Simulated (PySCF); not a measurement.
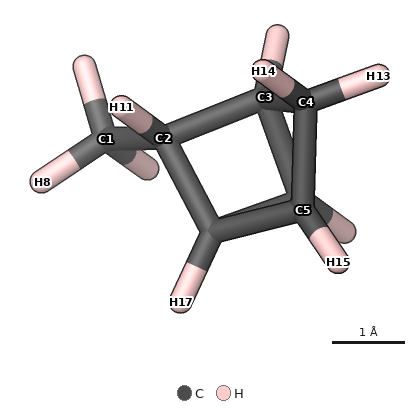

Fig. 1: The structure (stick view, seen at a tilt; atoms are numbered from 1 in the order of the input). Bond lengths as drawn: C–C 1.50 to 1.55 Å and C–H 1.07 to 1.09 Å.

**Excited-state calculation, with input and output: C7H10**

The run: excited-state calculation of C7H10, SMILES C[C@@H]1[C@H]2C[C@@H]3[C@H]2[C@H]13. Method and program: TDA HF/cc-pVDZ, vertical, gas phase, core orbitals frozen in the response (PySCF 2.14.0).

Some settings of this run were made unusual or wrong on purpose. The geometry comes from this level: GFN2-xTB.

## The program's output
```
final grid: 132176 points
cycle   1  E = -272.2091825289  dE =  2.594e+00  |g| = 7.366e-01  |ddm| = 7.348e+00
cycle   2  E = -272.3766426689  dE = -1.675e-01  |g| = 3.701e-01  |ddm| = 2.132e+00
cycle   3  E = -272.4101965756  dE = -3.355e-02  |g| = 1.227e-01  |ddm| = 7.716e-01
cycle   4  E = -272.4164214943  dE = -6.225e-03  |g| = 1.920e-02  |ddm| = 5.026e-01
cycle   5  E = -272.4165622471  dE = -1.408e-04  |g| = 4.964e-03  |ddm| = 6.946e-02
cycle   6  E = -272.4165747528  dE = -1.251e-05  |g| = 1.202e-03  |ddm| = 2.214e-02
cycle   7  E = -272.4165754645  dE = -7.117e-07  |g| = 2.894e-04  |ddm| = 5.350e-03
cycle   8  E = -272.4165755126  dE = -4.815e-08  |g| = 9.660e-05  |ddm| = 1.364e-03
cycle   9  E = -272.4165755180  dE = -5.336e-09  |g| = 2.534e-05  |ddm| = 4.611e-04
cycle  10  E = -272.4165755184  dE = -4.325e-10  |g| = 8.861e-06  |ddm| = 1.001e-04
converged SCF energy = -272.4165755184

Static polarisability (au): isotropic 61.228, principal 54.990 59.060 69.634

Singlet excitations
state   eV       nm        f      main configurations
  1  10.0801    123.0   0.00643   H->L 0.32, H->L+3 0.16, H->L+2 0.14
  2  10.4179    119.0   0.04089   H-1->L+3 0.16, H->L+2 0.11, H->L+1 0.11
  3  10.4909    118.2   0.00012   H->L 0.46, H->L+2 0.19, H->L+1 0.10
  4  10.9946    112.8   0.01708   H-1->L 0.57
  5  11.0268    112.4   0.03683   H->L+4 0.25, H-1->L+1 0.11
  6  11.4304    108.5   0.05678   H-1->L+5 0.21, H->L+4 0.14, H-1->L+2 0.10
  7  11.5778    107.1   0.02640   H-1->L+2 0.30, H-1->L 0.15, H->L+5 0.10
  8  11.8444    104.7   0.01564   H->L+5 0.27, H->L+1 0.23, H->L+13 0.11
  9  11.8977    104.2   0.02862   H-1->L+1 0.10, H-1->L+5 0.09, H->L+3 0.09
 10  12.4072     99.9   0.04349   H->L+3 0.13, H-2->L 0.13, H-1->L+4 0.10
 11  12.4911     99.3   0.01440   H-1->L+4 0.22, H->L+3 0.10, H-1->L+1 0.09
 12  12.5482     98.8   0.00408   H->L+2 0.18, H->L+4 0.13
```

The run was set up as follows.

## The input
```
{"job": {"kind": "uv", "xc": "HF", "basis": "cc-pVDZ", "nstates": 12, "ntriplets": 0, "tda": true, "scf": {"aux": "sto-3g", "max_cycle": 79}}, "charge": 0, "multiplicity": 1}
C      2.093212    -0.394497    -0.012614
C      0.723567    -0.030660     0.533514
C     -0.422428    -0.887167    -0.037485
C     -1.659848    -0.346364     0.692264
C     -1.434777     0.920944    -0.108671
C     -0.637149     0.183746    -1.143139
C      0.067073     1.121722    -0.208349
H      2.823302     0.368912     0.249084
H      2.425309    -1.344843     0.400752
H      2.056382    -0.481126    -1.096257
H      0.761342     0.044867     1.624773
H     -0.287462    -1.951217    -0.198479
H     -2.577659    -0.853667     0.400862
H     -1.604358    -0.282614     1.780000
H     -2.132522     1.729620    -0.248879
H     -0.706241     0.132676    -2.212261
H      0.505260     2.081696    -0.425025
```

The first line tells a small driver script what to run in PySCF; the rest is the geometry in Å.

Launched with:
```bash
OMP_NUM_THREADS=1 python <driver script> task.json out
```

## What the run reported

| quantity | value |
| --- | --- |
| outcome | converged |
| total energy | −272.416576 hartree |
| HOMO | −9.07 eV |
| LUMO | 8.08 eV |
| dipole moment | 0.32 D |
| mean polarisability | 61.23 a.u. |
| lowest excitation | 10.08 eV |
| hardware | 1 CPU thread, shared host |
| wall time | 2 s |
| peak memory | 0.88 GiB |

## Diagnosis

Some settings of this run were drawn to be unusual or wrong. It converged; results that depend on the unusual settings are not reference values.
